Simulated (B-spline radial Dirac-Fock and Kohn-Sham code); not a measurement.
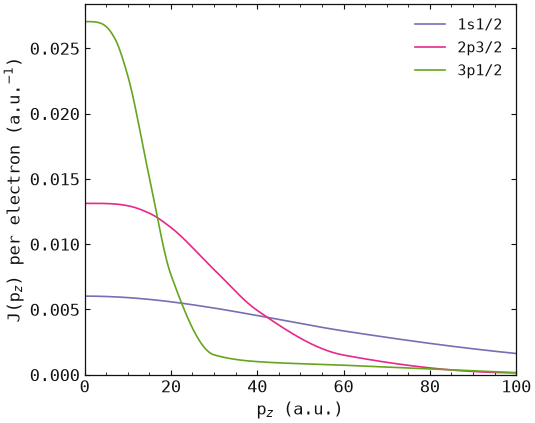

Compton profiles of the subshells 1s1/2, 2p3/2 and 3p1/2, per electron. The figure is for the ion Rf⁷⁷⁺ ([Ar] 3d9). The calculation used the impulse approximation on Dirac–Fock orbitals (average of configuration) (a B-spline radial code). Open shells are averaged over j.

Describe what the figure shows.

1s1/2: J(0) = 0.00602, half width 68 a.u., ⟨p⟩ = 145 a.u.; 2p3/2: J(0) = 0.0131, half width 35 a.u., ⟨p⟩ = 48.1 a.u.; 3p1/2: J(0) = 0.0270, half width 16 a.u., ⟨p⟩ = 30.1 a.u. Of these the tallest at pz = 0 is 3p1/2.
